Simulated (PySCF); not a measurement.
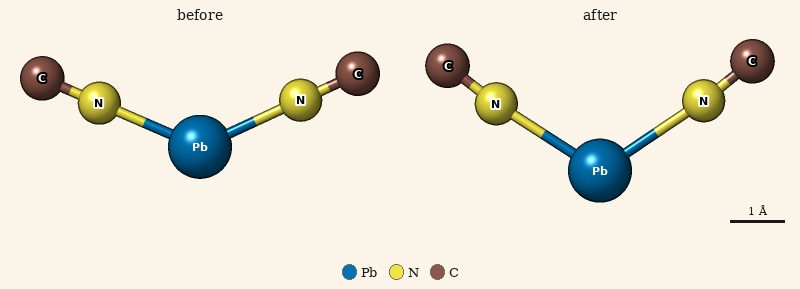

The structure of PbC2N2 (charge +2) before (left) and after (right) a relaxation, at one scale.

A ball-and-stick model, seen face on.

All numbers below come from RKS PBE0, Pb def2-SVP with ECP60, N def2-SVP, C def2-SVP; non-relativistic Hamiltonian with scalar-relativistic core potentials; density fitting in PySCF. (symmetry kept (C2v))

Question: Describe what moved and what it gained.

Answer: After 14 geometry steps the energy has fallen by 39.4 kJ/mol. Largest force component: 1.3 eV/Å at the start, 0.012 eV/Å at the end. The atom that moves furthest after the best rigid fit is the Pb atom (0.45 Å). By element the largest moves are Pb 0.45 Å, C 0.26 Å, N 0.06 Å. Near-neighbour distances that change, for instance: N–Pb 2.083 → 2.344 Å, C–N 1.180 → 1.176 Å. Among the angles between lasting bonds that change: N–Pb–N 131.8° → 113.4°, Pb–N–C 180.0° → 174.9°. The run took 91 s on 2 threads of Arm Neoverse N1 (shared host), peak memory 0.56 GiB.
